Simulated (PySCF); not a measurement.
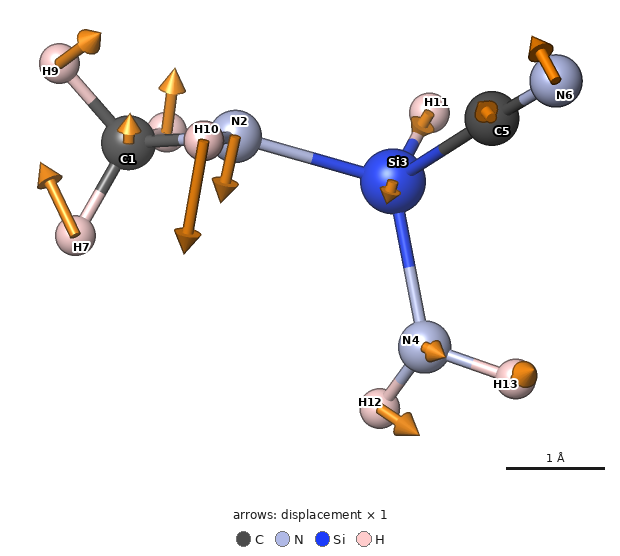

This is a relaxation of C₂H₇N₃Si. The starting structure is drawn; orange arrows show the displacements, at their true length. The two geometries are superimposed by the best rigid fit.

The picture is a ball-and-stick view, seen at a tilt.

The start comes from GFN2-xTB.

These are results of PySCF 2.14.0, density-fitted response routines, PBE0-D3(BJ)/def2-SVP geometry optimisation, gas phase, not measurements. 

Which element moves most?

Answer. Hydrogen: up to 1.25 Å, against 0.75 Å for nitrogen.

What happened in the run?

Answer. Over 15 geometry steps the energy falls by 4.21 kcal/mol. The atom that moves furthest after the best rigid fit is an H atom (1.25 Å). By element the largest moves are H 1.25 Å, N 0.75 Å, C 0.36 Å, Si 0.26 Å. Near-neighbour distances that change, for instance: H–Si 1.466 → 1.491 Å, C–N 1.145 → 1.160 Å, N–Si 1.726 → 1.711 Å, C–Si 1.867 → 1.881 Å. Among the angles between lasting bonds that change: N–Si–C 105.4° → 114.7°, N–Si–N 115.7° → 109.7°, C–Si–H 110.0° → 104.7°.

The PBE0-D3(BJ)/def2-SVP geometry optimisation behind this (13 atoms in its input) took 90 s (wall time) on one thread of Arm Neoverse V1, with a peak memory of 0.5 GiB. The host was shared, so the time is rough.
